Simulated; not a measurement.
## Single-point calculation, with input and output: Ti3V

The run: single-point calculation of Ti3V (slab, 4 atoms in the cell). Method and program: DFT, PBE, plane waves, PAW.

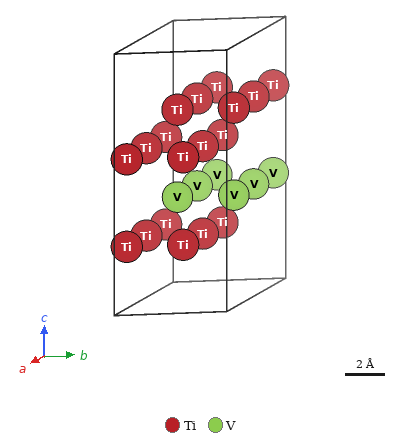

Fig. 1: The input geometry (spheres-only view of the 3 × 2 repeat of the cell, with the vacuum cut short, seen slightly off an axis).

What the run reported:

```csv
quantity,value
outcome,refused by the program
hardware,"1 thread of Intel Xeon (Granite Rapids), 64 GiB of memory available, shared host"
```

What went wrong:

The input was spoiled on purpose: a moment without spin polarisation (`magnetization` and `crystal.atoms[0].spin`). The program refused the input: “inconsistent input (magnetization.spin_polarized): false but per-atom `spin:`, `per_species`, `initial_magnetization`, `magnetic_field`, or `spin_locking` is set”

The input:
```yaml
crystal:
  lattice:
    - [2.9399472394, 0.0, 0.0]
    - [-1.4699736197, 2.5460689951, 0.0]
    - [0.0, 0.0, 22.9718]
  atoms:
    - { symbol: Ti, position: [0.8333333333, 0.1666666667, 0.3532811936], spin: 2.0 }
    - { symbol: V, position: [0.1666666667, 0.8333333333, 0.4467385393] }
    - { symbol: Ti, position: [0.8333333333, 0.1666666667, 0.5532614607] }
    - { symbol: Ti, position: [0.1666666667, 0.8333333333, 0.6467188065] }
kpoints:
  mp_grid: { grid: [13, 13, 1] }
scf:
  occupations: { method: fermi_dirac, width: 0.05 }
  max_iter: 50
hamiltonian:
  xc: pbe
  pseudopotentials: { kind: paw }
output:
  forces: true
  stress: true
  eigenvalues: true
efield:
  axis: 3
  amplitude: 0
  dipole_correction: true
```

Launched with:
```bash
dft run input.yaml --threads 1 --pin off --max-ram 3584MiB --backend cpu --events-out ev --progress --plain --runs-dir out
```

Log:
```
Error: inconsistent input (magnetization.spin_polarized): false but per-atom `spin:`, `per_species`, `initial_magnetization`, `magnetic_field`, or `spin_locking` is set
```

The run behind this (4 atoms in its input) lasted 0.02 s of wall time on one thread of Intel Xeon 6975P-C (Granite Rapids). The machine was shared, so the time is rough. The program was a development build.
